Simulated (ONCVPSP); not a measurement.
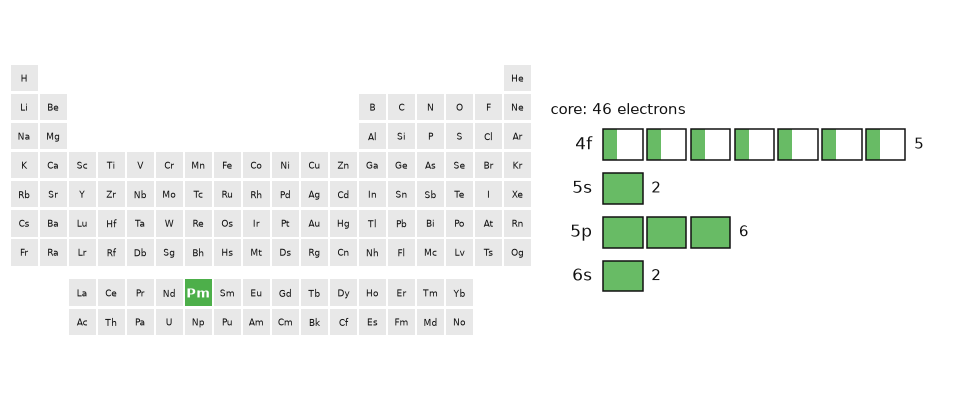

*Left, the place of promethium in the periodic table; right, the valence shells of the reference configuration: a box for each of the 2l + 1 orbitals, shaded by the share of the shell that is filled, with the electron count at the right. The shells are those of the unaltered input.*

**Pseudopotential generation, with input and output: Pm**

- system: promethium (Pm, Z = 61), core [Kr] 4d10, reference valence 4f5 5s2 5p6 6s2, valence charge 15. (This line and the method describe the unaltered input from which the odd one was made.)
- method: ONCV potential, LDA (Perdew-Wang 92), scalar-relativistic, made with ONCVPSP 4.0.1

Outcome:

| quantity | value |
| --- | --- |
| outcome | refused by the program |
| hardware | 1 CPU thread, shared host |

What went wrong:

This input holds a deliberate fault: rc of l = 2 set to 7.00 bohr. The generator stopped with the message “test_data: must have rlmax>rcmax”.

Input file:
```
# ATOM AND REFERENCE CONFIGURATION
# atsym  z   nc   nv     iexc    psfile
  Pm 61.00    9    4  -001012      upf
#
#   n    l    f
    1    0    2.00
    2    0    2.00
    2    1    6.00
    3    0    2.00
    3    1    6.00
    3    2   10.00
    4    0    2.00
    4    1    6.00
    4    2   10.00
    4    3    5.00
    5    0    2.00
    5    1    6.00
    6    0    2.00
#
# PSEUDOPOTENTIAL AND OPTIMIZATION
# lmax
    3
#
#   l,   rc,      ep,       ncon, nbas, qcut
    0    2.50    0.00    4    8    4.20
    1    2.10    0.00    3    6    5.20
    2    7.00    0.04    4    7    3.60
    3    1.45    0.00    4    8   11.50
#
# LOCAL POTENTIAL
# lloc, lpopt,  rc(5),   dvloc0
    3    5    1.45    0.00
#
# VANDERBILT-KLEINMAN-BYLANDER PROJECTORs
# l, nproj, debl
    0    2    2.30
    1    3    3.60
    2    1    0.30
    3    0    2.40
#
# MODEL CORE CHARGE
# icmod, fcfact, rcfact
    0    0.00    0.00
#
# LOG DERIVATIVE ANALYSIS
# epsh1, epsh2, depsh
   -3.00    5.00    0.02
#
# OUTPUT GRID
# rlmax, drl
    6.00    0.01
#
# TEST CONFIGURATIONS
# ncnf
    4
# nvcnf
#   n    l    f
    4
    4    3    5.00
    5    0    2.00
    5    1    6.00
    6    0    1.00
#
    4
    4    3    5.00
    5    0    2.00
    5    1    6.00
    6    0    0.00
#
    4
    4    3    4.00
    5    0    2.00
    5    1    6.00
    6    0    0.00
#
    5
    4    3    5.00
    5    0    2.00
    5    1    6.00
    6    0    0.00
    6    1    2.00
#
```

Run as:
```bash
oncvpsp.x < Pm.dat > Pm.out
```

Output (extracts):
```
ONCVPSP  (Optimized Norm-Conservinng Vanderbilt PSeudopotential)
scalar-relativistic version 4.0.1

ONCVPSP  (Optimized Norm-Conservinng Vanderbilt PSeudopotential)
scalar-relativistic version 4.0.1 03/01/2019

While it is not required under the terms of the GNU GPL, it is
suggested that you cite D. R. Hamann, Phys. Rev. B 88, 085117 (2013)
in any publication utilizing these pseudopotentials.

test_data: must have rlmax>rcmax
ERROR: test_data found   1 ERROR; stopping
```

Cost: the ONCVPSP run behind this lasted 0.01 s of wall time on one thread (processor not recorded).
